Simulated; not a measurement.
# Transmission: diisocyanobenzene between two carbon chains

The transmission of diisocyanobenzene between two carbon chains, at zero bias (PBE). The grey steps count the channels that the perfect lead has open at each energy, the most that could pass. Both spins are treated alike.

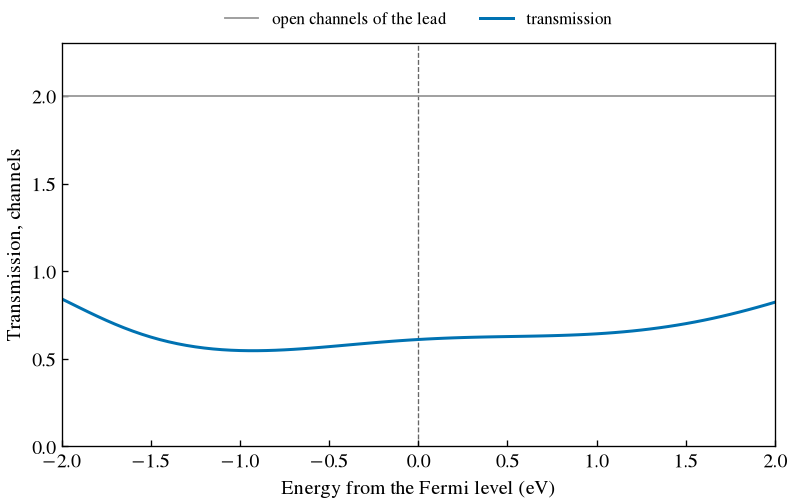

At the Fermi level the lead offers two channels for each spin, of which 0.610 gets through. That makes a conductance of 0.610 G₀ (G₀ = 2e²/h). Within this window the smallest share passes near −0.9 eV: 0.55 of two channels. The leads are straight, evenly spaced chains, which a free chain of such atoms needn't be.

Unless a measurement is named, the values are calculated.

Cost of the run (SCF and transmission, PBE, H2C12N, 30 atoms, k-mesh 1×1×3, cutoff 420 eV): 35 min of wall time on 2 threads of Intel Xeon 6975P-C (Granite Rapids), shared host.
